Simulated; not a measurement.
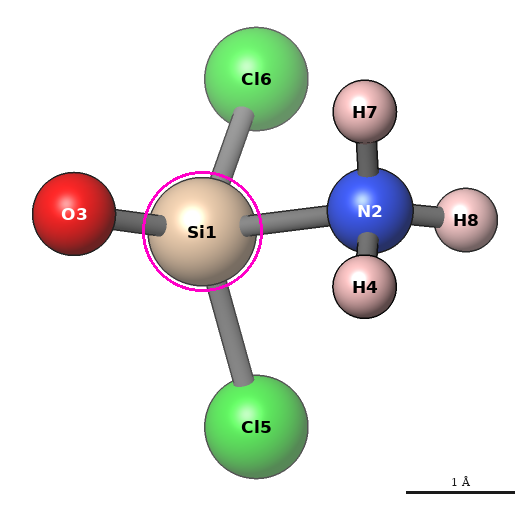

Orthographic view. Atoms fade into the background with distance from the viewer. Computed geometry: PBE0-D4/def2-TZVP optimisation.

Which atoms are bonded to the circled atom?

The circled atom is Si1; it is bonded to N2, O3, Cl5, Cl6.

Which atom is farthest from the viewer?

Cl6, 1.9 Å behind the mean position.

Of Si1 and O3, which is nearer the viewer?

O3; the bond to Si1 points away from the viewer, so it looks shorter than its 1.52 Å.

The PBE0-D4/def2-TZVP run behind this (8 atoms in its input) took 93 s on 4 threads of virtual AMD Turin. The host was shared with other jobs. The program was a development build.
